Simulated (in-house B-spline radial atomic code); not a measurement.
The closed-shell system Es⁹⁵⁺, [He] 2s2. All runs are linear response, scalar-relativistic (spin-free X2C), without spin-orbit coupling, computed with an in-house B-spline radial code. Wanted, and plotted below: the lowest ¹P (full response) and ³P (Tamm-Dancoff) excitations, 2s→2p, by B97-1, LDA (VWN5), PBE, RPBE, TDHF and wB97X.

The ¹P energy runs from 4831 eV (TDHF) to 4849 eV (RPBE), the ³P energy from 4639 eV (TDHF) to 4659 eV (RPBE). The gap between the two (full singlet less Tamm-Dancoff triplet) is smallest for LDA (VWN5) (188.9 eV) and largest for TDHF (191.5 eV).

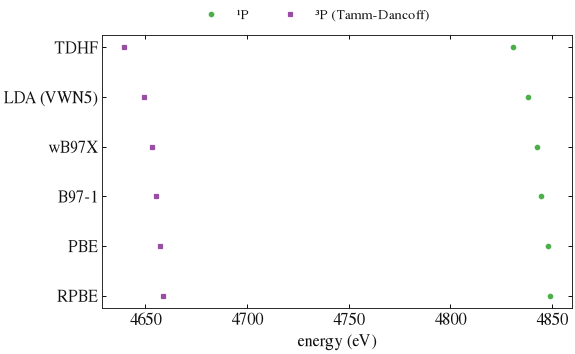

Time and hardware: 6 timed runs behind this took 0.1 to 0.3 s of wall time each (median 0.15 s), on one thread of Intel Xeon Platinum 8259CL (Skylake/Cascade Lake). The hosts were shared with other jobs.
